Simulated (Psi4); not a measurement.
# C2H4Br2 (SMILES BrCCBr) at M06-2X/def2-SVP

Aim: the vertical ionisation energy of C2H4Br2 at M06-2X/def2-SVP, from 2 runs. 

Program for the calculation: Psi4 1.11.

1 further run of the same task is left out (set aside as unsound or not needed).

### Step 1. The molecule

C2H4Br2 has 8 atoms, charge 0, and is taken as a singlet. As SMILES, `BrCCBr`. The shape is that of a PBE0-D4/def2-TZVP optimisation. This is a higher conformer, about 8 kJ/mol above the lowest found by a separate search.

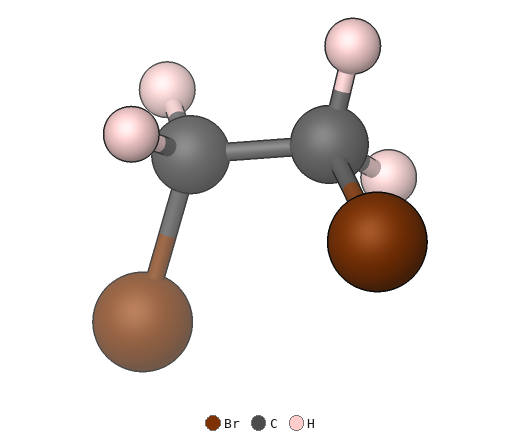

Viewed from a chosen angle; bromine brown, carbon dark grey, hydrogen pink.

### Step 2. The energy at M06-2X/def2-SVP

Input file job.in:

```
memory 1600 MB

molecule molecule1 {
  Br    -2.136900     0.202700    -0.670800
  C     -0.454500     0.602500     0.204400
  C      0.638500    -0.358800    -0.161400
  Br     0.347400    -2.139200     0.546800
  H     -0.182100     1.607400    -0.119900
  H     -0.654000     0.606100     1.273700
  H      0.743700    -0.466600    -1.238600
  H      1.582700    -0.019600     0.265800
  symmetry c1
  no_reorient
  no_com
}

set basis def2-SVP
set puream true
set e_convergence 1e-09
set d_convergence 1e-08
set scf_type pk
set dft_radial_points 99
set dft_spherical_points 590

e_tot, wfn = energy("m06-2x", return_wfn=True)
oeprop(wfn, "MAYER_INDICES", "DIPOLE", "QUADRUPOLE")
print_variables()
```

The run is started by

```console
psi4 -n 1 job.in job.out
```

job.out:

```text
[...]
  Running in c1 symmetry.
[...]
  Nuclear repulsion =  454.333054462733458
[...]
  Multiplicity = 1
[...]
  Nalpha       = 43
  Nbeta        = 43
[...]
    Number of basis functions: 112
[...]
   @RKS iter   1: -5225.79122868529794   -2.82916e+00   1.54882e-02 ADIIS/DIIS
[...]
   @RKS iter  11: -5226.28889042679384   -9.09495e-13   1.64676e-09 DIIS
[...]
    Orbital Energies [Eh]
    ---------------------
    Doubly Occupied:
       1A   -485.270440     2A   -485.270425     3A    -63.303219
       4A    -63.303205     5A    -57.141470     6A    -57.141461
       7A    -57.138968     8A    -57.138961     9A    -57.138920
      10A    -57.138905    11A    -10.625435    12A    -10.625154
      13A     -9.009100    14A     -9.009082    15A     -6.836412
      16A     -6.836410    17A     -6.825623    18A     -6.825623
      19A     -6.825378    20A     -6.825377    21A     -2.868568
      22A     -2.868566    23A     -2.864983    24A     -2.864982
      25A     -2.864774    26A     -2.864774    27A     -2.855317
      28A     -2.855316    29A     -2.855315    30A     -2.855315
      31A     -0.947870    32A     -0.876604    33A     -0.797934
      34A     -0.696095    35A     -0.561410    36A     -0.548058
[...]
  @RKS Final Energy: -5226.28889042679384
   => Energetics <=
    Nuclear Repulsion Energy =            454.3330544627334575
    One-Electron Energy =               -8176.8655109752253338
    Two-Electron Energy =                2588.2361031621285292
    DFT Exchange-Correlation Energy =     -91.9925370764312618
    Empirical Dispersion Energy =           0.0000000000000000
    VV10 Nonlocal Energy =                  0.0000000000000000
    Total Energy =                      -5226.2888904267947510
[...]
 Multipole Moments:
 ------------------------------------------------------------------------------------
     Multipole            Electronic (a.u.)      Nuclear  (a.u.)        Total (a.u.)
 ------------------------------------------------------------------------------------
 L = 1.  Multiply by 2.5417464519 to convert [e a0] to [Debye]
 Dipole X            :        114.1481853         -113.4557551            0.6924302
 Dipole Y            :        122.8185659         -122.0536310            0.7649349
 Dipole Z            :          7.4304082           -7.3718216            0.0585865
 Magnitude           :                                                    1.0334492
 L = 2.  Multiply by 1.3450342976 to convert [e a0^2] to [Debye ang]
 Quadrupole XX       :       -650.0397078          611.5463281          -38.4933798
 Quadrupole XY       :        162.5838554         -161.6102474            0.9736080
[...]
```

Run time: 36 s. Hardware: 1 thread of Intel Xeon Platinum 8488C (Sapphire Rapids), shared host; peak memory 0.66 GiB.

### Step 3. The doublet cation: energy and forces at UM06-2X/def2-SVP

Input file calc.py:

```python
import psi4

psi4.set_memory('1600 MB')
psi4.set_num_threads(1)
psi4.core.set_output_file('c2h4br2.out', False)

mol = psi4.geometry("""
1 2
Br    -2.136900     0.202700    -0.670800
C     -0.454500     0.602500     0.204400
C      0.638500    -0.358800    -0.161400
Br     0.347400    -2.139200     0.546800
H     -0.182100     1.607400    -0.119900
H     -0.654000     0.606100     1.273700
H      0.743700    -0.466600    -1.238600
H      1.582700    -0.019600     0.265800
symmetry c1
""")

psi4.set_options({
    'basis': 'def2-SVP',
    'reference': 'uks',
    'puream': True,
    'e_convergence': 1e-09,
    'd_convergence': 1e-08,
    'scf_type': 'pk',
    'dft_radial_points': 99,
    'dft_spherical_points': 590,
    'maxiter': 200,
})

e_tot = psi4.gradient('M06-2X', molecule=mol)
print('gradient / Eh bohr^-1')
print(e_tot.np.round(6))
for k, v in sorted(psi4.core.scalar_variables().items()):
    print(f'{k:45s} {v:18.10f}')
```

The run is started by

```console
python calc.py
```

c2h4br2.out (excerpt; [...] marks lines left out):

```text
[...]
  Running in c1 symmetry.
[...]
  Nuclear repulsion =  454.333054462733458
[...]
  Multiplicity = 2
[...]
  Nalpha       = 43
  Nbeta        = 42
[...]
    Number of basis functions: 112
[...]
   @UKS iter   1: -5225.51158832932470   -2.54952e+00   1.47088e-02 ADIIS/DIIS
[...]
   @UKS iter  17: -5225.90813982032250   -2.72848e-12   4.39077e-09 DIIS
[...]
   @S^2 Observed:                7.540130149E-01
[...]
  @UKS Final Energy: -5225.90813982032250
   => Energetics <=
    Nuclear Repulsion Energy =            454.3330544627334575
    One-Electron Energy =               -8155.8222222701224382
    Two-Electron Energy =                2567.3994631259356538
    DFT Exchange-Correlation Energy =     -91.8184351388697735
    Empirical Dispersion Energy =           0.0000000000000000
    VV10 Nonlocal Energy =                  0.0000000000000000
    Total Energy =                      -5225.9081398203234130
[...]
 Multipole Moments:
 ------------------------------------------------------------------------------------
     Multipole            Electronic (a.u.)      Nuclear  (a.u.)        Total (a.u.)
 ------------------------------------------------------------------------------------
 L = 1.  Multiply by 2.5417464519 to convert [e a0] to [Debye]
 Dipole X            :         -5.9129859            6.7820223            0.8690364
 Dipole Y            :         -6.5322077            7.4924095            0.9602018
 Dipole Z            :         -0.5004160            0.5739329            0.0735170
 Magnitude           :                                                    1.2971571
[...]
  -Total Gradient:
     Atom            X                  Y                   Z
    ------   -----------------  -----------------  -----------------
       1       -0.004830082233     0.006674786158    -0.001077083869
       2       -0.002188742981     0.007878976512    -0.003907609576
       3        0.007784986540    -0.001740147515     0.004348616628
       4        0.007032062521    -0.004224681332     0.001257041017
       5        0.000363831557    -0.008546996688     0.002468953612
       6        0.003054990284    -0.002246529027    -0.006404629932
       7       -0.003029720231     0.002280280202     0.006461982604
       8       -0.008359153692    -0.000265567455    -0.003161794474
[...]
```

The script printed:

```text
gradient / Eh bohr^-1
[[-0.00483   0.006675 -0.001077]
 [-0.002189  0.007879 -0.003908]
 [ 0.007785 -0.00174   0.004349]
 [ 0.007032 -0.004225  0.001257]
 [ 0.000364 -0.008547  0.002469]
 [ 0.003055 -0.002247 -0.006405]
 [-0.00303   0.00228   0.006462]
 [-0.008359 -0.000266 -0.003162]]
CURRENT ENERGY                                  -5225.9081398203
CURRENT REFERENCE ENERGY                        -5225.9081398203
DD SOLVATION ENERGY                                 0.0000000000
DFT FUNCTIONAL TOTAL ENERGY                     -5225.9081398203
DFT TOTAL ENERGY                                -5225.9081398203
DFT VV10 ENERGY                                     0.0000000000
DFT XC ENERGY                                     -91.8184351389
GRID ELECTRONS ALPHA                               42.9999993295
GRID ELECTRONS BETA                                41.9999992745
GRID ELECTRONS TOTAL                               84.9999986040
NUCLEAR REPULSION ENERGY                          454.3330544627
ONE-ELECTRON ENERGY                             -8155.8222222701
PCM POLARIZATION ENERGY                             0.0000000000
PE ENERGY                                           0.0000000000
SCF ITERATION ENERGY                            -5225.9081398203
SCF ITERATIONS                                     17.0000000000
SCF TOTAL ENERGY                                -5225.9081398203
TWO-ELECTRON ENERGY                              2567.3994631259
XC GRID RADIAL POINTS                              99.0000000000
XC GRID SPHERICAL POINTS                          590.0000000000
XC GRID TOTAL POINTS                           432039.0000000000
```

Run time: 85 s. Hardware: 1 thread of Intel Xeon Platinum 8488C (Sapphire Rapids), shared host; peak memory 0.66 GiB.

### Step 4. Summary of results

At M06-2X/def2-SVP:

| quantity | value |
| --- | --- |
| singlet C2H4Br2: total energy | -5226.28889 Eh |
| singlet C2H4Br2: dipole moment | 2.63 D |
| singlet C2H4Br2: HOMO energy | -8.97 eV |
| singlet C2H4Br2: LUMO energy | 0.75 eV |
| singlet C2H4Br2: HOMO–LUMO gap | 9.72 eV |
| doublet cation: total energy | -5225.90814 Eh |
| doublet cation: HOMO energy (highest over α and β) | -14.37 eV |
| doublet cation: LUMO energy (lowest over α and β) | -11.71 eV |
| doublet cation: ⟨S²⟩ | 0.754 |
| doublet cation: largest force on an atom | 0.467 eV/Å |
| vertical ionisation energy (to the doublet cation) | 10.361 eV |

What this shows: The vertical ionisation energy comes to 10.36 eV (1000 kJ/mol). The negative HOMO energy of the first species, 8.97 eV, lies 1.39 eV below that difference.
